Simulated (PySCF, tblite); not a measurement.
**C₈H₉FSe: geometry, infrared bands and NMR shifts**

Aim: predict the infrared bands and NMR shifts of C₈H₉FSe (`C#CC/C=C/C(=C/F)[Se]C`).

Programs: tblite 0.8.0 and PySCF 2.14.0, with density-fitted response routines of our own. Each step states its level of theory. These are calculated values for one molecule in the gas phase, unless marked as measured. Atoms are numbered from 0 throughout.

### 1 The molecule as given

19 atoms, charge 0, multiplicity 1; geometry from: force field or distance geometry start.

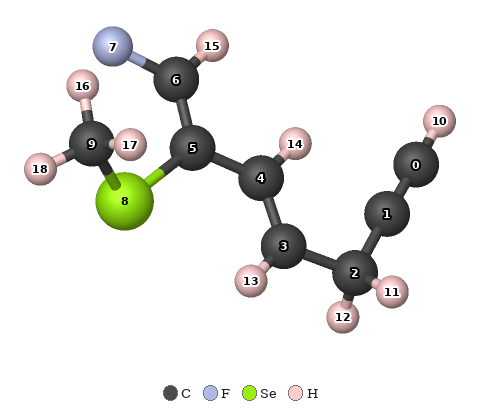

The starting geometry (carbon dark grey, fluorine light blue, selenium green, hydrogen pink), atoms numbered.

### 2 Geometry optimisation with GFN2-xTB

Job settings and geometry (Å):

```
{"job": {"kind": "relax", "xc": "GFN2-xTB", "basis": "xTB"}, "charge": 0, "multiplicity": 1}
C      3.808200    -0.624200     0.661300
C      3.125600    -0.687100    -0.349600
C      2.344500    -0.798200    -1.558600
C      0.954000    -0.387300    -1.225500
C      0.628500    -0.034000     0.015600
C     -0.702500     0.371000     0.420500
C     -0.886400     0.715700     1.685500
F     -2.111100     1.110200     2.157000
Se    -2.198400     0.436000    -0.770600
C     -3.769500    -0.411900     0.008400
H      4.368800    -0.553300     1.546200
H      2.389700    -1.821500    -1.987700
H      2.743200    -0.048000    -2.259100
H      0.210800    -0.399800    -1.974400
H      1.404000    -0.026900     0.761500
H     -0.084400     0.697200     2.424200
H     -3.809700    -0.114500     1.094800
H     -3.778300    -1.513400    -0.100600
H     -4.646800    -0.038900    -0.556400
```

Command:

```sh
$ OMP_NUM_THREADS=1 python probes_run.py task.json out
```

This one command runs all jobs of the session in turn.

The program printed:

```text
step      E/eV     max force
  0    -802.05601    3.138
  1    -801.98300    8.359
  2    -802.23873    0.843
  3    -802.27404    0.670
  4    -802.31574    0.428
  5    -802.35085    0.268
  6    -802.36123    0.229
  7    -802.37283    0.245
  8    -802.38285    0.235
  9    -802.39017    0.153
 10    -802.39396    0.137
 11    -802.39684    0.124
 12    -802.40035    0.183
 13    -802.40386    0.157
 14    -802.40703    0.137
 15    -802.41047    0.173
 16    -802.41492    0.193
 17    -802.42025    0.211
 18    -802.42539    0.162
 19    -802.42900    0.119
 20    -802.43107    0.084
 21    -802.43250    0.081
 22    -802.43365    0.073
 23    -802.43474    0.081
 24    -802.43591    0.082
 25    -802.43717    0.084
 26    -802.43848    0.078
 27    -802.43988    0.077
 28    -802.44139    0.089
 29    -802.44296    0.088
 30    -802.44447    0.079
 31    -802.44609    0.087
 32    -802.44808    0.107
 33    -802.45026    0.126
 34    -802.45218    0.102
 35    -802.45367    0.090
 36    -802.45497    0.080
 37    -802.45621    0.084
 38    -802.45729    0.083
 39    -802.45830    0.073
 40    -802.45965    0.106
 41    -802.46151    0.118
 42    -802.46353    0.108
 43    -802.46499    0.142
 44    -802.46591    0.085
 45    -802.46683    0.069
 46    -802.46792    0.075
 47    -802.46870    0.076
 48    -802.46956    0.072
 49    -802.47028    0.067
 50    -802.47108    0.060
 51    -802.47186    0.073
 52    -802.47252    0.079
 53    -802.47298    0.058
 54    -802.47337    0.062
 55    -802.47375    0.044
 56    -802.47428    0.060
 57    -802.47459    0.065
 58    -802.47510    0.056
 59    -802.47545    0.036
 60    -802.47577    0.034
 61    -802.47606    0.054
 62    -802.47635    0.048
 63    -802.47661    0.038
 64    -802.47687    0.038
 65    -802.47721    0.069
 66    -802.47768    0.095
 67    -802.47817    0.073
 68    -802.47853    0.044
 69    -802.47876    0.040
 70    -802.47901    0.072
 71    -802.47931    0.093
 72    -802.47967    0.088
 73    -802.48001    0.051
 74    -802.48037    0.049
 75    -802.48065    0.066
 76    -802.48105    0.058
 77    -802.48133    0.041
 78    -802.48158    0.039
 79    -802.48183    0.061
 80    -802.48217    0.080
 81    -802.48251    0.072
 82    -802.48275    0.057
 83    -802.48302    0.046
 84    -802.48325    0.031
 85    -802.48346    0.033
 86    -802.48359    0.030
 87    -802.48369    0.028
 88    -802.48377    0.027
 89    -802.48390    0.027
 90    -802.48406    0.038
 91    -802.48423    0.037
 92    -802.48436    0.026
 93    -802.48445    0.021
 94    -802.48451    0.022
 95    -802.48459    0.027
 96    -802.48467    0.023
 97    -802.48477    0.016
 98    -802.48484    0.017
 99    -802.48490    0.018
100    -802.48496    0.019
101    -802.48504    0.020
102    -802.48518    0.023
103    -802.48547    0.033
104    -802.48592    0.070
105    -802.48641    0.132
106    -802.48690    0.070
107    -802.48744    0.069
108    -802.48790    0.046
109    -802.48846    0.050
110    -802.48959    0.081
111    -802.49029    0.070
112    -802.49137    0.093
113    -802.49208    0.065
114    -802.49246    0.124
115    -802.49321    0.051
116    -802.49371    0.039
117    -802.49453    0.049
118    -802.49485    0.061
119    -802.49522    0.059
120    -802.49552    0.050
121    -802.49591    0.078
122    -802.49645    0.063
123    -802.49705    0.043
124    -802.49735    0.033
125    -802.49755    0.032
126    -802.49778    0.050
127    -802.49796    0.047
128    -802.49816    0.044
129    -802.49840    0.029
130    -802.49879    0.051
131    -802.49898    0.054
132    -802.49921    0.031
133    -802.49936    0.033
134    -802.49951    0.026
135    -802.49965    0.021
136    -802.49977    0.020
137    -802.49988    0.024
138    -802.50001    0.042
139    -802.50014    0.053
140    -802.50023    0.036
141    -802.50030    0.017
142    -802.50036    0.020
143    -802.50041    0.033
144    -802.50046    0.034
145    -802.50052    0.021
146    -802.50057    0.015
147    -802.50061    0.015
148    -802.50064    0.015
149    -802.50067    0.013
150    -802.50070    0.012
151    -802.50073    0.013
152    -802.50075    0.012
153    -802.50077    0.011
154    -802.50080    0.013
155    -802.50083    0.014
156    -802.50087    0.021
157    -802.50092    0.022
158    -802.50096    0.018
159    -802.50101    0.017
160    -802.50106    0.022
161    -802.50112    0.027
162    -802.50120    0.026
163    -802.50129    0.022
164    -802.50140    0.025
165    -802.50148    0.026
166    -802.50153    0.020
167    -802.50155    0.012
168    -802.50156    0.010
```

The steps of the relaxation: (not every step is listed) (the energy doesn't fall at every step)

| step | energy from step 0 (eV) | largest force (eV/Å) |
| --- | --- | --- |
| 0 | 0.0000 | 3.1383 |
| 1 | 0.0730 | 8.3591 |
| 2 | -0.1827 | 0.8430 |
| 3 | -0.2180 | 0.6695 |
| 4 | -0.2597 | 0.4281 |
| 5 | -0.2948 | 0.2683 |
| 6 | -0.3052 | 0.2294 |
| 7 | -0.3168 | 0.2447 |
| 8 | -0.3268 | 0.2350 |
| 23 | -0.3787 | 0.0810 |
| 38 | -0.4013 | 0.0828 |
| 53 | -0.4170 | 0.0583 |
| 68 | -0.4225 | 0.0441 |
| 83 | -0.4270 | 0.0456 |
| 98 | -0.4288 | 0.0173 |
| 113 | -0.4361 | 0.0654 |
| 128 | -0.4421 | 0.0437 |
| 143 | -0.4444 | 0.0326 |
| 158 | -0.4449 | 0.0184 |
| 163 | -0.4453 | 0.0220 |
| 164 | -0.4454 | 0.0245 |
| 165 | -0.4455 | 0.0265 |
| 166 | -0.4455 | 0.0197 |
| 167 | -0.4455 | 0.0123 |
| 168 | -0.4456 | 0.0099 |

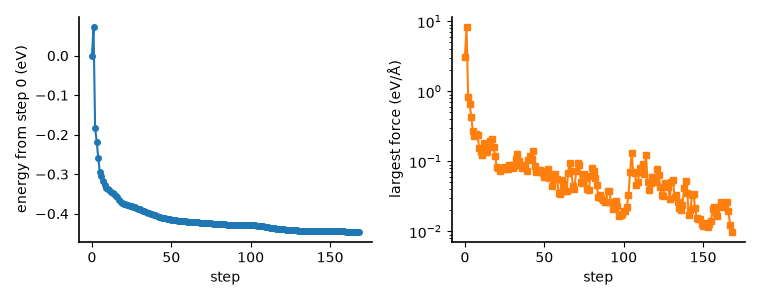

Energy and force, step by step.

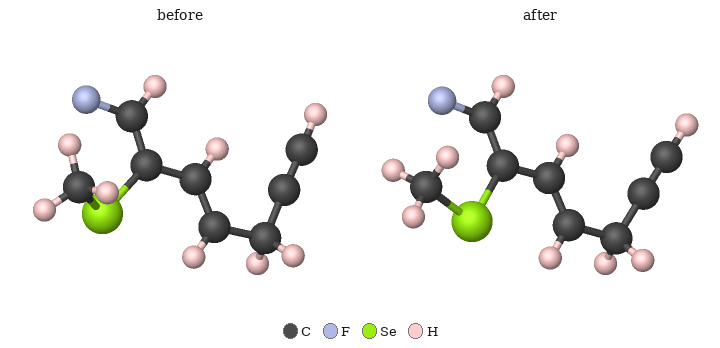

Before and after, at one scale.

Distances of close pairs at the start and the end, largest changes first:

| bond | before (Å) | after (Å) | change (Å) |
| --- | --- | --- | --- |
| C9–H16 | 1.127 | 1.085 | -0.042 |
| C3–H13 | 1.055 | 1.085 | +0.030 |
| C6–F7 | 1.370 | 1.345 | -0.025 |
| C0–C1 | 1.221 | 1.197 | -0.025 |
| C9–H17 | 1.107 | 1.086 | -0.021 |
| C9–H18 | 1.108 | 1.088 | -0.020 |
| C2–H11 | 1.111 | 1.096 | -0.014 |
| C5–Se8 | 1.913 | 1.925 | +0.012 |

The next job starts from the end point, and lists it.

### 3 Vibrational analysis with GFN2-xTB

Job settings and geometry (Å):

```
{"job": {"kind": "ir", "xc": "GFN2-xTB", "basis": "xTB"}, "charge": 0, "multiplicity": 1}
C      4.092594    -0.732935     0.501541
C      3.328168    -0.678425    -0.417346
C      2.407219    -0.628779    -1.534888
C      0.983371    -0.379327    -1.142165
C      0.563565    -0.098346     0.087261
C     -0.821249     0.142671     0.459121
C     -1.084161     0.522161     1.711196
F     -2.310082     0.811634     2.183567
Se    -2.136954    -0.103793    -0.924098
C     -3.822903    -0.215849     0.048783
H      4.766578    -0.780829     1.303929
H      2.462921    -1.578463    -2.079590
H      2.729770     0.158572    -2.227029
H      0.271596    -0.437684    -1.959365
H      1.280172    -0.029942     0.896012
H     -0.327376     0.639039     2.474486
H     -4.091703     0.751613     0.461114
H     -3.738563    -0.961271     0.834597
H     -4.562769    -0.529049    -0.684589
```

The program printed:

```text
mode    cm-1     km/mol
  1      21.6      2.09
  2      31.1      3.50
  3      80.4      0.12
  4      95.9      0.63
  5     126.4      0.33
  6     154.9      0.56
  7     169.5      2.15
  8     191.7      1.34
  9     234.7      1.21
 10     279.6      1.36
 11     290.5      2.19
 12     301.3      5.52
 13     371.5      5.29
 14     439.9      0.22
 15     491.6      1.83
 16     522.4      2.25
 17     571.5     18.58
 18     636.8     24.47
 19     640.7     27.74
 20     705.9      3.76
 21     719.0      5.02
 22     743.2      2.74
 23     878.5      8.76
 24     886.4     15.07
 25     914.6      6.05
 26     930.9     11.74
 27     987.5     15.87
 28    1060.3    133.08
 29    1085.2     49.91
 30    1144.7      0.69
 31    1160.9      3.69
 32    1219.6      7.96
 33    1255.0     22.11
 34    1288.1      8.94
 35    1296.8      0.43
 36    1307.9      3.07
 37    1420.0     12.83
 38    1431.3      4.73
 39    1437.2      5.59
 40    1632.1     90.49
 41    1686.6     25.64
 42    2296.3     12.60
 43    2908.1     16.81
 44    2934.0     25.18
 45    3012.9      1.49
 46    3018.4     60.22
 47    3024.4      5.79
 48    3035.8      6.42
 49    3053.7     10.93
 50    3060.4     55.30
 51    3397.4      3.78
```

Which atoms move in the most intense modes:

| cm⁻¹ | km/mol | atoms |
| --- | --- | --- |
| 641 | 27.7 | H10 77 %, C0 12 % |
| 1060 | 133.1 | C6 26 %, F7 19 %, C2 13 % |
| 1085 | 49.9 | C6 22 %, F7 13 %, C5 11 %, H12 10 % |
| 1632 | 90.5 | C6 50 %, C5 46 % |
| 1687 | 25.6 | C3 48 %, C4 46 % |
| 2934 | 25.2 | H11 64 %, H12 32 % |
| 3018 | 60.2 | H13 83 % |
| 3060 | 55.3 | H15 71 %, H14 21 % |

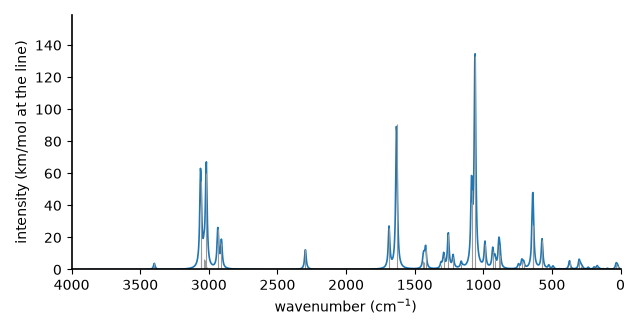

The infrared spectrum from these modes, unscaled. Lines are broadened to a width of 14 cm⁻¹ (Lorentzian).

### 4 Nuclear shieldings: PBE0/pcSseg-1

Settings changed since step 3:

```diff
@@ -1,2 +1,2 @@
-{"job": {"kind": "ir", "xc": "GFN2-xTB", "basis": "xTB"}, "charge": 0, "multiplicity": 1}
+{"job": {"kind": "nmr", "xc": "PBE0", "basis": "pcSseg-1"}, "charge": 0, "multiplicity": 1}
 C      4.092594    -0.732935     0.501541
```

Method: GIAO PBE0/pcSseg-1 NMR shielding, non-relativistic, gas phase.

The program printed:

```text
coarse grid: 76320 points
cycle   1  E = -2810.4065009846  dE =  3.692e-01  |g| = 8.497e-01  |ddm| = 4.443e+00
cycle   2  E = -2810.3929779869  dE =  1.352e-02  |g| = 7.486e-01  |ddm| = 1.157e+00
cycle   3  E = -2810.4725452836  dE = -7.957e-02  |g| = 2.036e-01  |ddm| = 7.170e-01
cycle   4  E = -2810.4799329338  dE = -7.388e-03  |g| = 6.420e-02  |ddm| = 1.843e-01
cycle   5  E = -2810.4807268977  dE = -7.940e-04  |g| = 2.095e-02  |ddm| = 7.612e-02
cycle   6  E = -2810.4808386599  dE = -1.118e-04  |g| = 5.899e-03  |ddm| = 2.608e-02
cycle   7  E = -2810.4808459078  dE = -7.248e-06  |g| = 2.553e-03  |ddm| = 6.845e-03
final grid: 162696 points
cycle   8  E = -2810.4808591660  dE =  5.114e-06  |g| = 5.252e-03  |ddm| = 6.182e-03
cycle   9  E = -2810.4808347071  dE =  2.446e-05  |g| = 1.126e-02  |ddm| = 1.135e-02
cycle  10  E = -2810.4808658462  dE = -3.114e-05  |g| = 6.754e-04  |ddm| = 7.583e-03
cycle  11  E = -2810.4808659656  dE = -1.194e-07  |g| = 9.131e-05  |ddm| = 7.424e-04
cycle  12  E = -2810.4808659677  dE = -2.064e-09  |g| = 2.366e-05  |ddm| = 1.039e-04
cycle  13  E = -2810.4808659678  dE = -1.291e-10  |g| = 2.212e-06  |ddm| = 2.366e-05
converged SCF energy = -2810.4808659678

GIAO shielding tensors (ppm)
atom      isotropic    diamagn.    paramagn.     s11        s22        s33       span
  0 C      107.040     257.490    -150.450     31.113     40.495    249.512    218.398
  1 C      102.139     261.759    -159.620      5.291      7.054    294.072    288.781
  2 C      162.337     249.289     -86.951    152.407    156.291    178.314     25.907
  3 C       54.724     259.164    -204.440    -50.117     56.625    157.664    207.781
  4 C       54.325     255.691    -201.365    -47.375     58.070    152.282    199.658
  5 C       56.790     260.807    -204.017    -25.260     59.912    135.719    160.978
  6 C       26.295     252.112    -225.816    -58.361     64.610     72.638    130.999
  7 F      302.965     471.363    -168.398    221.278    278.167    409.450    188.173
  8 Se    1608.920    2999.035   -1390.115   1285.001   1456.642   2085.117    800.116
  9 C      170.280     247.104     -76.824    154.993    172.056    183.791     28.798
 10 H       30.058      34.106      -4.048     24.662     25.351     40.159     15.497
 11 H       28.439      25.356       3.083     22.864     28.117     34.337     11.473
 12 H       28.458      25.417       3.041     23.074     27.807     34.492     11.417
 13 H       25.891      34.612      -8.721     20.937     23.025     33.711     12.774
 14 H       25.039      35.962     -10.923     21.762     22.903     30.453      8.691
 15 H       24.161      32.722      -8.561     20.744     23.817     27.921      7.177
 16 H       28.593      29.197      -0.604     22.864     26.529     36.386     13.522
 17 H       28.925      29.726      -0.801     23.584     26.647     36.545     12.961
 18 H       30.089      27.925       2.164     24.042     26.978     39.246     15.204
```

Run time: 89 s. Hardware: 1 thread of Intel Xeon at 2.70GHz, shared host; peak memory 1.1 GiB.

The references, computed at this level on geometries of the same kind, shield at (ppm): 1H TMS 31.72, 13C TMS 186.9, 19F CFCl3 170.9, 77Se Me2Se 1758. Their shielding less the atom's gives the shift. The references are single molecules in the gas phase, so shifts against H2O, NH3, PH3, H3PO4 or CFCl3 are not on the usual liquid scales and can be off by tens of ppm. Atoms listed in one row are averaged.

| atoms | environment | σ (ppm) | δ (ppm) |
| --- | --- | --- | --- |
| C6 | alkene CH | 26.3 | 160.6 |
| C4 | alkene CH | 54.3 | 132.6 |
| C3 | alkene CH | 54.7 | 132.2 |
| C5 | fully substituted alkene carbon | 56.8 | 130.1 |
| C1 | alkyne carbon | 102.1 | 84.8 |
| C0 | terminal alkyne carbon | 107.0 | 79.9 |
| C2 | allylic sp3 CH2 | 162.3 | 24.6 |
| C9 | methyl carbon bonded to Se | 170.3 | 16.6 |
| H15 | hydrogen on an alkene CH | 24.16 | 7.56 |
| H14 | hydrogen on an alkene CH | 25.04 | 6.68 |
| H13 | hydrogen on an alkene CH | 25.89 | 5.83 |
| H11, H12 | hydrogen on an allylic sp3 CH2 | 28.45 | 3.27 |
| H16, H17, H18 | hydrogen on a methyl carbon bonded to Se | 29.20 | 2.51 |
| H10 | hydrogen on a terminal alkyne carbon | 30.06 | 1.66 |
| F7 | vinylic fluorine | 303.0 | -132.0 |
| Se8 | selenium bonded to 2 C | 1609 | 149 |

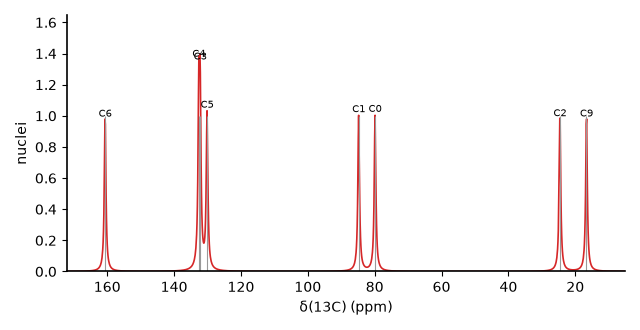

13C lines at the computed shifts, without couplings. Lines are broadened to a width of 0.58 ppm (Lorentzian).

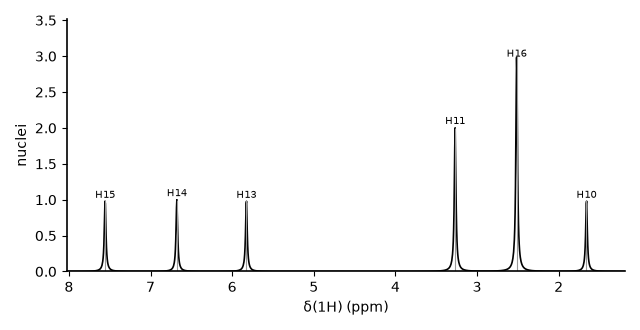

1H lines at the computed shifts, without couplings. Lines are broadened to a width of 0.02 ppm (Lorentzian).

Charges from the same density, by scheme (e):

| atoms | Mulliken | IAO | Hirshfeld | ESP fit |
| --- | --- | --- | --- | --- |
| C0 | -0.38 | -0.25 | -0.12 | -0.52 |
| C1 | 0.10 | -0.02 | -0.03 | 0.06 |
| C2 | -0.02 | -0.28 | -0.05 | -0.06 |
| C3 | -0.24 | -0.14 | -0.05 | 0.03 |
| C4 | -0.03 | -0.15 | -0.06 | -0.34 |
| C5 | -0.31 | -0.17 | -0.06 | -0.18 |
| C6 | 0.32 | 0.11 | 0.03 | 0.21 |
| F7 | -0.28 | -0.27 | -0.07 | -0.18 |
| Se8 | -0.04 | 0.19 | 0.06 | -0.02 |
| C9 | -0.33 | -0.53 | -0.14 | -0.62 |

ESP fit charges:

C0 -0.52; C1 0.06; C2 -0.06; C3 0.03; C4 -0.34; C5 -0.18; C6 0.21; F7 -0.18; Se8 -0.02; C9 -0.62; H10 0.33; H11 0.10; H12 0.10; H13 0.08; H14 0.23; H15 0.09; H16 0.22; H17 0.22; H18 0.25

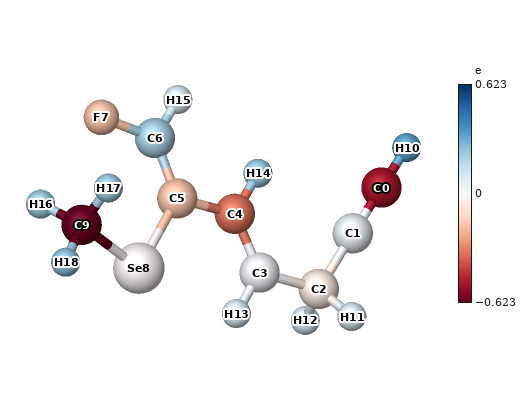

ESP fit charges, as colours on the atoms.

Mayer bond orders: C0–C1 2.56, C1–C2 1.08, C2–C3 1.05, C3–C4 1.82, C4–C5 1.07, C5–C6 1.71, C6–F7 0.93, C5–Se8 1.03, Se8–C9 1.03.

### 5 Summary of results

| quantity | value |
| --- | --- |
| strongest single infrared mode (GFN2-xTB) | 1060 cm⁻¹, 133 km/mol |
| zero-point energy (GFN2-xTB) | 86.6 kcal/mol |
| 13C shifts against TMS (PBE0/pcSseg-1) | 160.6, 132.6, 132.2, 130.1, 84.8, 79.9, 24.6, 16.6 ppm |
| 1H shifts against TMS (PBE0/pcSseg-1, means over atoms taken as alike) | 7.56, 6.68, 5.83, 3.27, 2.51, 1.66 ppm |
| 19F shifts against CFCl3 (PBE0/pcSseg-1) | -132.0 ppm |
| 77Se shifts against Me2Se (PBE0/pcSseg-1) | 149 ppm |

Relaxing lowered the energy by 0.446 eV in 168 steps; the close pair that moved most is C9–H16, from 1.127 to 1.085 Å. No mode is imaginary among the 51: a minimum at this level. The strongest single mode, at 1060 cm⁻¹, is spread over many atoms; the largest shares are those of C6, F7. GFN2-xTB is a fitted tight-binding method: band positions and strengths are rough. Its intensities can rank the bands wrongly. At PBE0/pcSseg-1: Shielding is most anisotropic at Se8 (span 800 ppm, paramagnetic term -1390 ppm). Spin-orbit coupling is left out, which matters for shieldings and couplings at and beside the heavy atoms.
